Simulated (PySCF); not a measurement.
**C2H3N···PH3: density, localisation and related maps**

Input

```
{"job": {"kind": "inter", "xc": "wB97M-D3(BJ)", "basis": "def2-TZVPD", "pairs": false}, "charge": 0, "multiplicity": 1, "parts": [{"atoms": "0-5", "charge": 0, "multiplicity": 1}, {"atoms": "6-9", "charge": 0, "multiplicity": 1}]}
C     -0.699403    -0.149486    -0.302657
C      0.424226     0.189622     0.551984
N      1.309389     0.453685     1.247859
H     -1.516144    -0.543943     0.317939
H     -0.402719    -0.913129    -1.033916
H     -1.050368     0.741549    -0.840083
P     -1.015954    -0.898786     3.450279
H      0.248168    -1.491251     3.735272
H     -0.643360     0.375724     3.967551
H     -1.612523    -1.334509     4.672777
```

Command:

```sh
OMP_NUM_THREADS=1 python cluster_run.py task.json out
```

Geometry: PBE0-D3(BJ)/def2-SVPD.

These are results of PySCF 2.14.0, wB97M-D3(BJ)/def2-TZVPD, SCF density, gas phase, not measurements.

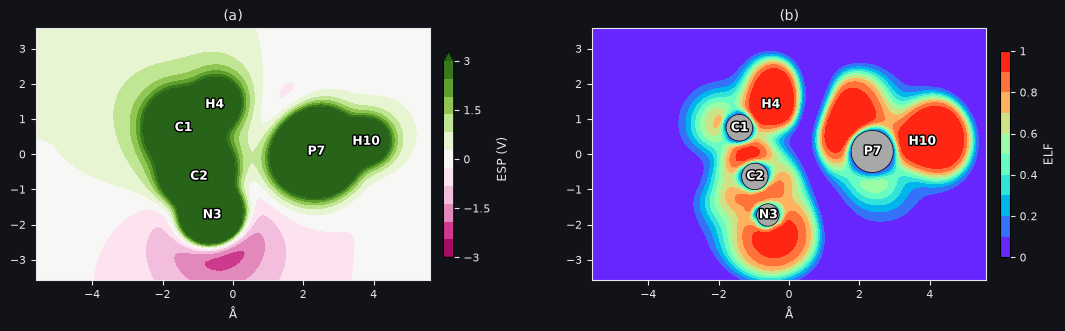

Figure 1. (a) molecular electrostatic potential; (b) ELF on the plane of atoms C2, C1 and H4. Grey discs cover the atomic cores in the ELF map.

What does the map show?

Answer. The section cuts through C, N, H and P sites.
C2···P7 (3.41 Å): the ELF dips to about 0.05 between them (a weak contact between the two molecules).
C–N (1.16 Å): the ELF peaks at about 0.85 between the atoms (a short, multiple covalent bond).
C–C (1.45 Å): the ELF peaks at about 0.95 between the atoms; a covalent bond.
C–H (1.10 Å): the ELF climbs to about 1 towards the hydrogen, as it does in any bond to H; an ordinary covalent bond to hydrogen.
P–H (1.43 Å): the ELF climbs to about 1 towards the hydrogen.
The ELF also peaks beside N3 and P7, away from the bonds: lone-pair regions.
Outside the dense part of the complex the potential is most negative (−2.1 V) near N3.

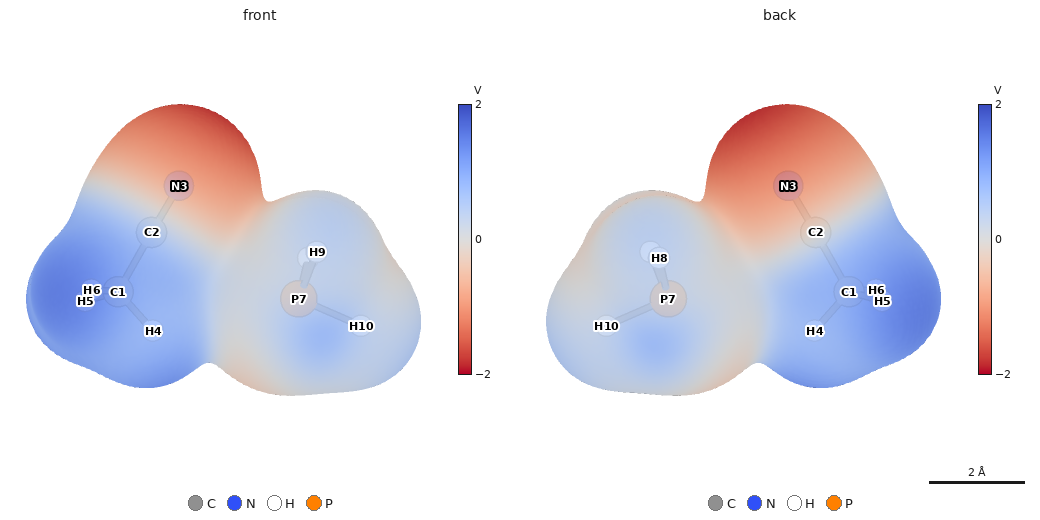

Figure 2. The electrostatic potential painted on the density surface at 0.002 e/bohr³, seen from the front and from behind; red is negative and blue positive.

Where is the surface potential most negative and most positive?

Answer. The most negative region (about −1.8 V) lies over N3, the most positive (about +1.5 V) over H5 and H6. N3 is a likely acceptor of a hydrogen bond.

What dipole moment does the calculation give?

Answer. Its dipole moment is 3.33 D.

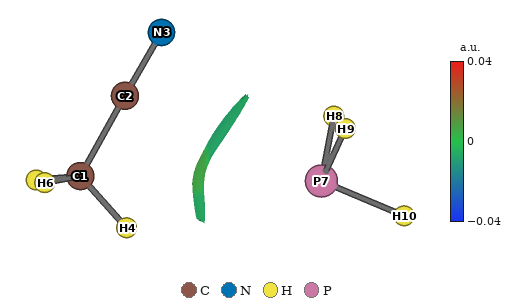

Figure 3. Non-covalent interaction (NCI) plot: the surface where the reduced density gradient is 0.4, for densities under 0.05 a.u., coloured by sign(λ₂)ρ; seen across its widest extent.

What holds or crowds the atoms apart from the covalent bonds?

Answer. Between C2 and N3 on one side and P7 on the other: a weak contact (green).

Cost: the PySCF run behind this (10 atoms in its input) took 55 s of wall time on one thread of Arm Neoverse V2, with a peak memory of 0.66 GiB. The host was shared with other jobs.
